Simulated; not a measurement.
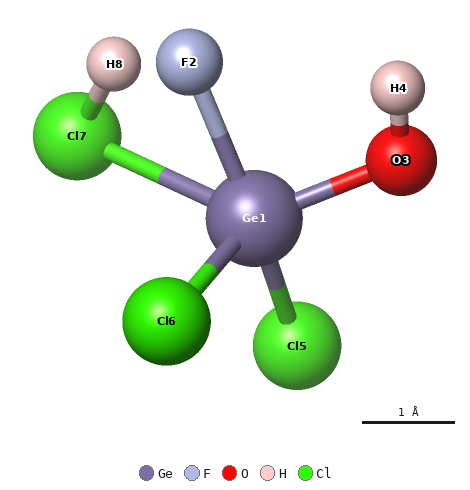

Figure 1. The structure as given in the input (ball-and-stick view, seen at a tilt; atoms are numbered from 1 in the order of the input). Sticks mark near contacts. Bond lengths as drawn: Cl–Ge 2.14 to 2.59 Å, Cl–H 1.46 Å, F–Ge 1.96 Å, Ge–O 1.76 Å and H–O 0.97 Å.

GeH2Cl3OF: molecular dynamics (part 1 of 4)

System: GeH2Cl3OF.
Method: RKS B3LYP-D4/def2-SVP.

It belongs to a series of runs on one base structure; here: dynamics from the highest image of the converged band. Figures and captions count atoms from 1; the log counts them from 0 in places.

Input
```yaml
crystal:
  periodic: [false, false, false]
  atoms:
    - { symbol: Ge, position_ang: [-0.284662, -0.052472, -0.265671] }
    - { symbol: F, position_ang: [-0.008189, -0.915335, 1.474477] }
    - { symbol: O, position_ang: [1.449306, 0.228293, -0.327621] }
    - { symbol: H, position_ang: [1.908038, -0.316486, 0.330591] }
    - { symbol: Cl, position_ang: [-0.935238, 1.60512, -1.48601] }
    - { symbol: Cl, position_ang: [-1.080839, -1.82473, -1.167423] }
    - { symbol: Cl, position_ang: [-2.051402, 0.642774, 1.503078] }
    - { symbol: H, position_ang: [-1.024614, -0.319264, 1.904077] }
basis:
  gaussian: { orbitals: def2-SVP }
hamiltonian:
  xc: b3lyp
  dispersion: d4
md:
  timestep: 0.5
  n_steps: 200
  ensemble: nve
  temperature: 300.0
  initial_velocities: maxwell_boltzmann
  seed: 6275
```

Machine: 4 threads of Arm Neoverse N1, 24 GiB of memory available, shared host.

Command:
```bash
dft run input.yaml --threads 4 --pin off --max-ram 5120MiB --backend cpu --events-out ev --progress --plain --runs-dir out
```

Output
```
Engine: dft, aarch64-unknown-linux-gnu
Functional definition: B3LYP
  parameter a0 = 0.2
  parameter ax = 0.72
  parameter ac = 0.81
  exchange = (1 - a0 - ax)*slater_x + ax*b88_x + a0*exact_x
  correlation = (1 - ac)*vwn_rpa_c + ac*lyp_c
1239 factors; integrals over basis functions are off by at most 2.6e-4 eV
mean field evaluation 1: about -98858.8542 eV, gradient 6.2e1 eV
mean field evaluation 2: about -98829.2163 eV, gradient 1.3e2 eV
mean field evaluation 4: about -98865.1578 eV, gradient 1.0e1 eV
mean field evaluation 8: about -98865.3381 eV, gradient 2.8e-1 eV
mean field evaluation 16: about -98865.3383 eV, gradient 5.8e-5 eV
mean field -98865.33831261 eV, -3633.2341696553 hartree, gradient 5.8e-5 eV, S^2 0.000000; 0 other end points of the search recorded, 0 dependent functions left out
the calculation of the forces begins
reference -98865.33854972 eV, -3633.2341783687 hartree; 51, 51 occupied and 73, 73 virtual orbitals, 1239 factors
md step     0: t =     0.00 fs  T =   300.0 K  F+E_penalty+E_count = -98865.79682214 eV  E_kin = 0.232668 eV  conserved = -98865.56415414 eV  (27 SCF iters)
these checks for a lower state are left out or cut short: starts, cluster_reference, orbital_swaps, neighbouring_geometries, increment
1239 factors; integrals over basis functions are off by at most 2.6e-4 eV
mean field -98865.33694427 eV, -3633.2341193696 hartree, gradient 1.1e-5 eV, S^2 0.000000; 0 other end points of the search recorded, 0 dependent functions left out
the calculation of the forces begins
reference -98865.33718156 eV, -3633.2341280900 hartree; 51, 51 occupied and 73, 73 virtual orbitals, 1239 factors
md step     1: t =     0.50 fs  T =   298.3 K  F+E_penalty+E_count = -98865.79548980 eV  E_kin = 0.231340 eV  conserved = -98865.56414934 eV  (32 SCF iters, 3 dispersion substeps)
[... from here on the SCF iterations and repeated set-up lines of each step are left out, up to the last step ...]
md step     2: t =     1.00 fs  T =   293.2 K  F+E_penalty+E_count = -98865.79150886 eV  E_kin = 0.227377 eV  conserved = -98865.56413199 eV  (32 SCF iters, 3 dispersion substeps)
md step     3: t =     1.50 fs  T =   285.0 K  F+E_penalty+E_count = -98865.78516100 eV  E_kin = 0.221057 eV  conserved = -98865.56410429 eV  (32 SCF iters, 3 dispersion substeps)
md step     4: t =     2.00 fs  T =   274.4 K  F+E_penalty+E_count = -98865.77688939 eV  E_kin = 0.212820 eV  conserved = -98865.56406981 eV  (32 SCF iters, 3 dispersion substeps)
md step     5: t =     2.50 fs  T =   262.0 K  F+E_penalty+E_count = -98865.76724585 eV  E_kin = 0.203214 eV  conserved = -98865.56403160 eV  (32 SCF iters, 3 dispersion substeps)
md step     6: t =     3.00 fs  T =   248.7 K  F+E_penalty+E_count = -98865.75684118 eV  E_kin = 0.192849 eV  conserved = -98865.56399223 eV  (32 SCF iters, 3 dispersion substeps)
md step     7: t =     3.50 fs  T =   235.1 K  F+E_penalty+E_count = -98865.74630540 eV  E_kin = 0.182352 eV  conserved = -98865.56395344 eV  (26 SCF iters, 3 dispersion substeps)
md step     8: t =     4.00 fs  T =   222.2 K  F+E_penalty+E_count = -98865.73625895 eV  E_kin = 0.172342 eV  conserved = -98865.56391689 eV  (26 SCF iters, 3 dispersion substeps)
md step     9: t =     4.50 fs  T =   210.7 K  F+E_penalty+E_count = -98865.72728551 eV  E_kin = 0.163401 eV  conserved = -98865.56388470 eV  (25 SCF iters, 3 dispersion substeps)
md step    10: t =     5.00 fs  T =   201.2 K  F+E_penalty+E_count = -98865.71989797 eV  E_kin = 0.156038 eV  conserved = -98865.56385967 eV  (25 SCF iters, 3 dispersion substeps)
md step    11: t =     5.50 fs  T =   194.2 K  F+E_penalty+E_count = -98865.71449380 eV  E_kin = 0.150649 eV  conserved = -98865.56384505 eV  (26 SCF iters, 3 dispersion substeps)
md step    12: t =     6.00 fs  T =   190.1 K  F+E_penalty+E_count = -98865.71130437 eV  E_kin = 0.147461 eV  conserved = -98865.56384380 eV  (27 SCF iters, 3 dispersion substeps)
md step    13: t =     6.50 fs  T =   188.9 K  F+E_penalty+E_count = -98865.71034958 eV  E_kin = 0.146492 eV  conserved = -98865.56385776 eV  (27 SCF iters, 3 dispersion substeps)
md step    14: t =     7.00 fs  T =   190.2 K  F+E_penalty+E_count = -98865.71141053 eV  E_kin = 0.147524 eV  conserved = -98865.56388703 eV  (27 SCF iters, 3 dispersion substeps)
md step    15: t =     7.50 fs  T =   193.5 K  F+E_penalty+E_count = -98865.71403057 eV  E_kin = 0.150101 eV  conserved = -98865.56392985 eV  (27 SCF iters, 3 dispersion substeps)
md step    16: t =     8.00 fs  T =   198.0 K  F+E_penalty+E_count = -98865.71754758 eV  E_kin = 0.153565 eV  conserved = -98865.56398220 eV  (33 SCF iters, 3 dispersion substeps)
md step    17: t =     8.50 fs  T =   202.6 K  F+E_penalty+E_count = -98865.72115753 eV  E_kin = 0.157118 eV  conserved = -98865.56403936 eV  (33 SCF iters, 3 dispersion substeps)
md step    18: t =     9.00 fs  T =   206.2 K  F+E_penalty+E_count = -98865.72399717 eV  E_kin = 0.159902 eV  conserved = -98865.56409474 eV  (30 SCF iters, 3 dispersion substeps)
md step    19: t =     9.50 fs  T =   207.7 K  F+E_penalty+E_count = -98865.72524402 eV  E_kin = 0.161102 eV  conserved = -98865.56414190 eV  (32 SCF iters, 3 dispersion substeps)
md step    20: t =    10.00 fs  T =   206.4 K  F+E_penalty+E_count = -98865.72422125 eV  E_kin = 0.160047 eV  conserved = -98865.56417377 eV  (32 SCF iters, 3 dispersion substeps)
md step    21: t =    10.50 fs  T =   201.6 K  F+E_penalty+E_count = -98865.72050692 eV  E_kin = 0.156324 eV  conserved = -98865.56418325 eV  (32 SCF iters, 3 dispersion substeps)
md step    22: t =    11.00 fs  T =   193.2 K  F+E_penalty+E_count = -98865.71403959 eV  E_kin = 0.149875 eV  conserved = -98865.56416442 eV  (32 SCF iters, 3 dispersion substeps)
md step    23: t =    11.50 fs  T =   181.9 K  F+E_penalty+E_count = -98865.70520213 eV  E_kin = 0.141087 eV  conserved = -98865.56411464 eV  (32 SCF iters, 3 dispersion substeps)
md step    24: t =    12.00 fs  T =   168.7 K  F+E_penalty+E_count = -98865.69485127 eV  E_kin = 0.130814 eV  conserved = -98865.56403761 eV  (32 SCF iters, 3 dispersion substeps)
md step    25: t =    12.50 fs  T =   155.1 K  F+E_penalty+E_count = -98865.68425092 eV  E_kin = 0.120306 eV  conserved = -98865.56394508 eV  (33 SCF iters, 3 dispersion substeps)
md step    26: t =    13.00 fs  T =   143.2 K  F+E_penalty+E_count = -98865.67488355 eV  E_kin = 0.111027 eV  conserved = -98865.56385618 eV  (26 SCF iters, 3 dispersion substeps)
md step    27: t =    13.50 fs  T =   134.6 K  F+E_penalty+E_count = -98865.66815577 eV  E_kin = 0.104363 eV  conserved = -98865.56379237 eV  (26 SCF iters, 3 dispersion substeps)
md step    28: t =    14.00 fs  T =   130.6 K  F+E_penalty+E_count = -98865.66507168 eV  E_kin = 0.101302 eV  conserved = -98865.56377015 eV  (26 SCF iters, 3 dispersion substeps)
md step    29: t =    14.50 fs  T =   131.8 K  F+E_penalty+E_count = -98865.66598250 eV  E_kin = 0.102188 eV  conserved = -98865.56379464 eV  (26 SCF iters, 3 dispersion substeps)
md step    30: t =    15.00 fs  T =   137.5 K  F+E_penalty+E_count = -98865.67050570 eV  E_kin = 0.106648 eV  conserved = -98865.56385748 eV  (27 SCF iters, 3 dispersion substeps)
md step    31: t =    15.50 fs  T =   146.6 K  F+E_penalty+E_count = -98865.67764394 eV  E_kin = 0.113702 eV  conserved = -98865.56394152 eV  (33 SCF iters, 3 dispersion substeps)
md step    32: t =    16.00 fs  T =   157.3 K  F+E_penalty+E_count = -98865.68604870 eV  E_kin = 0.122023 eV  conserved = -98865.56402572 eV  (32 SCF iters, 3 dispersion substeps)
md step    33: t =    16.50 fs  T =   167.9 K  F+E_penalty+E_count = -98865.69433580 eV  E_kin = 0.130243 eV  conserved = -98865.56409314 eV  (32 SCF iters, 3 dispersion substeps)
md step    34: t =    17.00 fs  T =   176.9 K  F+E_penalty+E_count = -98865.70135007 eV  E_kin = 0.137216 eV  conserved = -98865.56413418 eV  (32 SCF iters, 3 dispersion substeps)
md step    35: t =    17.50 fs  T =   183.3 K  F+E_penalty+E_count = -98865.70632363 eV  E_kin = 0.142177 eV  conserved = -98865.56414698 eV  (32 SCF iters, 3 dispersion substeps)
md step    36: t =    18.00 fs  T =   186.7 K  F+E_penalty+E_count = -98865.70891723 eV  E_kin = 0.144782 eV  conserved = -98865.56413573 eV  (31 SCF iters, 3 dispersion substeps)
md step    37: t =    18.50 fs  T =   187.0 K  F+E_penalty+E_count = -98865.70916793 eV  E_kin = 0.145060 eV  conserved = -98865.56410786 eV  (32 SCF iters, 3 dispersion substeps)
md step    38: t =    19.00 fs  T =   184.8 K  F+E_penalty+E_count = -98865.70738236 eV  E_kin = 0.143311 eV  conserved = -98865.56407130 eV  (29 SCF iters, 3 dispersion substeps)
md step    39: t =    19.50 fs  T =   180.5 K  F+E_penalty+E_count = -98865.70401567 eV  E_kin = 0.139982 eV  conserved = -98865.56403372 eV  (32 SCF iters, 3 dispersion substeps)
md step    40: t =    20.00 fs  T =   174.8 K  F+E_penalty+E_count = -98865.69956318 eV  E_kin = 0.135564 eV  conserved = -98865.56399916 eV  (32 SCF iters, 3 dispersion substeps)
md step    41: t =    20.50 fs  T =   168.3 K  F+E_penalty+E_count = -98865.69449117 eV  E_kin = 0.130521 eV  conserved = -98865.56396997 eV  (32 SCF iters, 3 dispersion substeps)
md step    42: t =    21.00 fs  T =   161.5 K  F+E_penalty+E_count = -98865.68920252 eV  E_kin = 0.125257 eV  conserved = -98865.56394596 eV  (32 SCF iters, 3 dispersion substeps)
md step    43: t =    21.50 fs  T =   154.9 K  F+E_penalty+E_count = -98865.68403391 eV  E_kin = 0.120107 eV  conserved = -98865.56392646 eV  (32 SCF iters, 3 dispersion substeps)
md step    44: t =    22.00 fs  T =   148.7 K  F+E_penalty+E_count = -98865.67926423 eV  E_kin = 0.115353 eV  conserved = -98865.56391114 eV  (32 SCF iters, 3 dispersion substeps)
md step    45: t =    22.50 fs  T =   143.4 K  F+E_penalty+E_count = -98865.67511916 eV  E_kin = 0.111219 eV  conserved = -98865.56390030 eV  (32 SCF iters, 3 dispersion substeps)
md step    46: t =    23.00 fs  T =   139.1 K  F+E_penalty+E_count = -98865.67176419 eV  E_kin = 0.107869 eV  conserved = -98865.56389498 eV  (32 SCF iters, 3 dispersion substeps)
md step    47: t =    23.50 fs  T =   135.9 K  F+E_penalty+E_count = -98865.66928688 eV  E_kin = 0.105390 eV  conserved = -98865.56389647 eV  (32 SCF iters, 3 dispersion substeps)
md step    48: t =    24.00 fs  T =   133.8 K  F+E_penalty+E_count = -98865.66767689 eV  E_kin = 0.103772 eV  conserved = -98865.56390518 eV  (32 SCF iters, 3 dispersion substeps)
md step    49: t =    24.50 fs  T =   132.7 K  F+E_penalty+E_count = -98865.66681687 eV  E_kin = 0.102896 eV  conserved = -98865.56392111 eV  (32 SCF iters, 3 dispersion substeps)
md step    50: t =    25.00 fs  T =   132.2 K  F+E_penalty+E_count = -98865.66648756 eV  E_kin = 0.102546 eV  conserved = -98865.56394119 eV  (32 SCF iters, 3 dispersion substeps)
md step    51: t =    25.50 fs  T =   132.1 K  F+E_penalty+E_count = -98865.66640120 eV  E_kin = 0.102437 eV  conserved = -98865.56396449 eV  (32 SCF iters, 3 dispersion substeps)
md step    52: t =    26.00 fs  T =   131.8 K  F+E_penalty+E_count = -98865.66623982 eV  E_kin = 0.102253 eV  conserved = -98865.56398688 eV  (32 SCF iters, 3 dispersion substeps)
md step    53: t =    26.50 fs  T =   131.1 K  F+E_penalty+E_count = -98865.66570981 eV  E_kin = 0.101705 eV  conserved = -98865.56400523 eV  (31 SCF iters, 3 dispersion substeps)
md step    54: t =    27.00 fs  T =   129.7 K  F+E_penalty+E_count = -98865.66458967 eV  E_kin = 0.100573 eV  conserved = -98865.56401678 eV  (32 SCF iters, 3 dispersion substeps)
md step    55: t =    27.50 fs  T =   127.3 K  F+E_penalty+E_count = -98865.66276982 eV  E_kin = 0.098750 eV  conserved = -98865.56401953 eV  (32 SCF iters, 3 dispersion substeps)
md step    56: t =    28.00 fs  T =   124.1 K  F+E_penalty+E_count = -98865.66028178 eV  E_kin = 0.096270 eV  conserved = -98865.56401227 eV  (32 SCF iters, 3 dispersion substeps)
md step    57: t =    28.50 fs  T =   120.3 K  F+E_penalty+E_count = -98865.65731727 eV  E_kin = 0.093323 eV  conserved = -98865.56399382 eV  (30 SCF iters, 3 dispersion substeps)
md step    58: t =    29.00 fs  T =   116.4 K  F+E_penalty+E_count = -98865.65423873 eV  E_kin = 0.090274 eV  conserved = -98865.56396440 eV  (32 SCF iters, 3 dispersion substeps)
md step    59: t =    29.50 fs  T =   113.0 K  F+E_penalty+E_count = -98865.65156890 eV  E_kin = 0.087642 eV  conserved = -98865.56392669 eV  (32 SCF iters, 3 dispersion substeps)
md step    60: t =    30.00 fs  T =   111.0 K  F+E_penalty+E_count = -98865.64994483 eV  E_kin = 0.086058 eV  conserved = -98865.56388653 eV  (32 SCF iters, 3 dispersion substeps)
md step    61: t =    30.50 fs  T =   111.1 K  F+E_penalty+E_count = -98865.65002467 eV  E_kin = 0.086172 eV  conserved = -98865.56385254 eV  (32 SCF iters, 3 dispersion substeps)
md step    62: t =    31.00 fs  T =   114.1 K  F+E_penalty+E_count = -98865.65235464 eV  E_kin = 0.088520 eV  conserved = -98865.56383415 eV  (25 SCF iters, 3 dispersion substeps)
md step    63: t =    31.50 fs  T =   120.4 K  F+E_penalty+E_count = -98865.65722815 eV  E_kin = 0.093390 eV  conserved = -98865.56383791 eV  (25 SCF iters, 3 dispersion substeps)
md step    64: t =    32.00 fs  T =   129.9 K  F+E_penalty+E_count = -98865.66458706 eV  E_kin = 0.100722 eV  conserved = -98865.56386494 eV  (25 SCF iters, 3 dispersion substeps)
md step    65: t =    32.50 fs  T =   142.0 K  F+E_penalty+E_count = -98865.67400527 eV  E_kin = 0.110095 eV  conserved = -98865.56391025 eV  (25 SCF iters, 3 dispersion substeps)
md step    66: t =    33.00 fs  T =   155.8 K  F+E_penalty+E_count = -98865.68476573 eV  E_kin = 0.120802 eV  conserved = -98865.56396405 eV  (25 SCF iters, 3 dispersion substeps)
md step    67: t =    33.50 fs  T =   170.2 K  F+E_penalty+E_count = -98865.69600833 eV  E_kin = 0.131993 eV  conserved = -98865.56401552 eV  (32 SCF iters, 3 dispersion substeps)
md step    68: t =    34.00 fs  T =   184.2 K  F+E_penalty+E_count = -98865.70690041 eV  E_kin = 0.142845 eV  conserved = -98865.56405510 eV  (31 SCF iters, 3 dispersion substeps)
md step    69: t =    34.50 fs  T =   196.9 K  F+E_penalty+E_count = -98865.71678662 eV  E_kin = 0.152710 eV  conserved = -98865.56407696 eV  (32 SCF iters, 3 dispersion substeps)
md step    70: t =    35.00 fs  T =   207.9 K  F+E_penalty+E_count = -98865.72528536 eV  E_kin = 0.161206 eV  conserved = -98865.56407964 eV  (32 SCF iters, 3 dispersion substeps)
md step    71: t =    35.50 fs  T =   216.9 K  F+E_penalty+E_count = -98865.73232050 eV  E_kin = 0.168256 eV  conserved = -98865.56406459 eV  (32 SCF iters, 3 dispersion substeps)
md step    72: t =    36.00 fs  T =   224.4 K  F+E_penalty+E_count = -98865.73809717 eV  E_kin = 0.174061 eV  conserved = -98865.56403635 eV  (32 SCF iters, 3 dispersion substeps)
md step    73: t =    36.50 fs  T =   230.8 K  F+E_penalty+E_count = -98865.74303482 eV  E_kin = 0.179034 eV  conserved = -98865.56400063 eV  (32 SCF iters, 3 dispersion substeps)
md step    74: t =    37.00 fs  T =   236.9 K  F+E_penalty+E_count = -98865.74768223 eV  E_kin = 0.183720 eV  conserved = -98865.56396224 eV  (25 SCF iters, 3 dispersion substeps)
md step    75: t =    37.50 fs  T =   243.3 K  F+E_penalty+E_count = -98865.75263959 eV  E_kin = 0.188715 eV  conserved = -98865.56392487 eV  (25 SCF iters, 3 dispersion substeps)
md step    76: t =    38.00 fs  T =   250.9 K  F+E_penalty+E_count = -98865.75850070 eV  E_kin = 0.194611 eV  conserved = -98865.56389010 eV  (26 SCF iters, 3 dispersion substeps)
md step    77: t =    38.50 fs  T =   260.4 K  F+E_penalty+E_count = -98865.76582110 eV  E_kin = 0.201962 eV  conserved = -98865.56385880 eV  (26 SCF iters, 3 dispersion substeps)
md step    78: t =    39.00 fs  T =   272.4 K  F+E_penalty+E_count = -98865.77509915 eV  E_kin = 0.211266 eV  conserved = -98865.56383272 eV  (30 SCF iters, 3 dispersion substeps)
md step    79: t =    39.50 fs  T =   287.4 K  F+E_penalty+E_count = -98865.78674958 eV  E_kin = 0.222935 eV  conserved = -98865.56381504 eV  (25 SCF iters, 3 dispersion substeps)
md step    80: t =    40.00 fs  T =   305.9 K  F+E_penalty+E_count = -98865.80105276 eV  E_kin = 0.237241 eV  conserved = -98865.56381164 eV  (32 SCF iters, 3 dispersion substeps)
md step    81: t =    40.50 fs  T =   327.8 K  F+E_penalty+E_count = -98865.81806796 eV  E_kin = 0.254237 eV  conserved = -98865.56383062 eV  (32 SCF iters, 3 dispersion substeps)
md step    82: t =    41.00 fs  T =   352.8 K  F+E_penalty+E_count = -98865.83751653 eV  E_kin = 0.273636 eV  conserved = -98865.56388092 eV  (32 SCF iters, 3 dispersion substeps)
md step    83: t =    41.50 fs  T =   380.0 K  F+E_penalty+E_count = -98865.85865778 eV  E_kin = 0.294688 eV  conserved = -98865.56396956 eV  (32 SCF iters, 3 dispersion substeps)
md step    84: t =    42.00 fs  T =   407.6 K  F+E_penalty+E_count = -98865.88020409 eV  E_kin = 0.316107 eV  conserved = -98865.56409660 eV  (32 SCF iters, 3 dispersion substeps)
md step    85: t =    42.50 fs  T =   433.4 K  F+E_penalty+E_count = -98865.90035227 eV  E_kin = 0.336105 eV  conserved = -98865.56424758 eV  (32 SCF iters, 3 dispersion substeps)
md step    86: t =    43.00 fs  T =   454.7 K  F+E_penalty+E_count = -98865.91703980 eV  E_kin = 0.352654 eV  conserved = -98865.56438615 eV  (32 SCF iters, 3 dispersion substeps)
md step    87: t =    43.50 fs  T =   469.4 K  F+E_penalty+E_count = -98865.92852561 eV  E_kin = 0.364073 eV  conserved = -98865.56445276 eV  (32 SCF iters, 3 dispersion substeps)
md step    88: t =    44.00 fs  T =   476.9 K  F+E_penalty+E_count = -98865.93428055 eV  E_kin = 0.369897 eV  conserved = -98865.56438321 eV  (32 SCF iters, 3 dispersion substeps)
md step    89: t =    44.50 fs  T =   479.3 K  F+E_penalty+E_count = -98865.93587952 eV  E_kin = 0.371725 eV  conserved = -98865.56415492 eV  (31 SCF iters, 3 dispersion substeps)
md step    90: t =    45.00 fs  T =   481.4 K  F+E_penalty+E_count = -98865.93721610 eV  E_kin = 0.373379 eV  conserved = -98865.56383750 eV  (31 SCF iters, 3 dispersion substeps)
md step    91: t =    45.50 fs  T =   489.6 K  F+E_penalty+E_count = -98865.94333968 eV  E_kin = 0.379746 eV  conserved = -98865.56359319 eV  (32 SCF iters, 3 dispersion substeps)
md step    92: t =    46.00 fs  T =   508.6 K  F+E_penalty+E_count = -98865.95801020 eV  E_kin = 0.394429 eV  conserved = -98865.56358118 eV  (32 SCF iters, 3 dispersion substeps)
md step    93: t =    46.50 fs  T =   538.4 K  F+E_penalty+E_count = -98865.98138579 eV  E_kin = 0.417557 eV  conserved = -98865.56382887 eV  (32 SCF iters, 3 dispersion substeps)
md step    94: t =    47.00 fs  T =   574.4 K  F+E_penalty+E_count = -98866.00965142 eV  E_kin = 0.445448 eV  conserved = -98865.56420352 eV  (32 SCF iters, 3 dispersion substeps)
md step    95: t =    47.50 fs  T =   609.2 K  F+E_penalty+E_count = -98866.03698316 eV  E_kin = 0.472467 eV  conserved = -98865.56451656 eV  (31 SCF iters, 3 dispersion substeps)
md step    96: t =    48.00 fs  T =   636.6 K  F+E_penalty+E_count = -98866.05837534 eV  E_kin = 0.493726 eV  conserved = -98865.56464927 eV  (32 SCF iters, 3 dispersion substeps)
md step    97: t =    48.50 fs  T =   653.6 K  F+E_penalty+E_count = -98866.07150862 eV  E_kin = 0.506916 eV  conserved = -98865.56459282 eV  (32 SCF iters, 3 dispersion substeps)
md step    98: t =    49.00 fs  T =   660.9 K  F+E_penalty+E_count = -98866.07700018 eV  E_kin = 0.512592 eV  conserved = -98865.56440862 eV  (30 SCF iters, 3 dispersion substeps)
```
